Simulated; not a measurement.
# Bands of 2H-WSSe bilayer, 2H (AA') along high-symmetry lines

2H-WSSe bilayer, 2H (AA'); a = 3.218 Å in the plane. The bands below were calculated with the PBE functional (a plane-wave cutoff of 420 eV and 18 × 18 × 1 k-points). Zero is the top of the valence band.

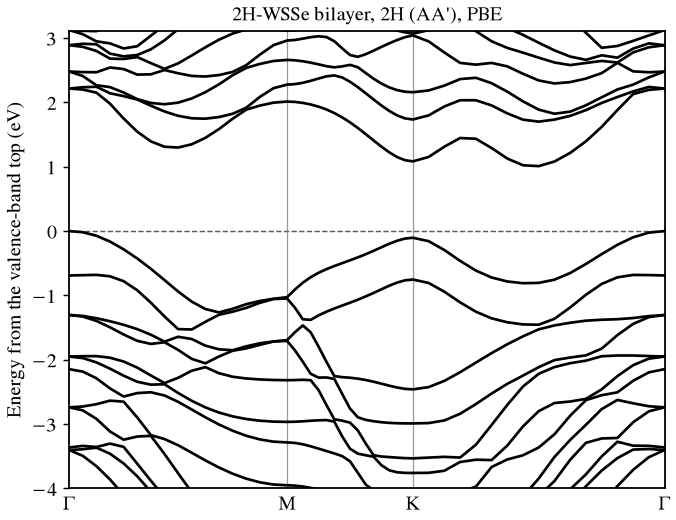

## Read from the plot

1. Where on the path is the highest filled state?
2. Where does the lowest empty state lie?
3. Is the gap on this path direct, and how large is it?

## Answers

1. At Γ.
2. Between K and Γ (about 50 % of the way from K).
3. Indirect, 1.01 eV; the smallest vertical gap is 1.19 eV.

PBE as a rule gives too small a gap, so the measured one is probably larger. Spin–orbit coupling is left out.

The run (SCF, bands and DOS, PBE-D3(BJ), WSeS, 6 atoms, k-mesh 18×18×1, cutoff 420 eV) took 28 s on 4 threads of Arm Neoverse V2, shared host.
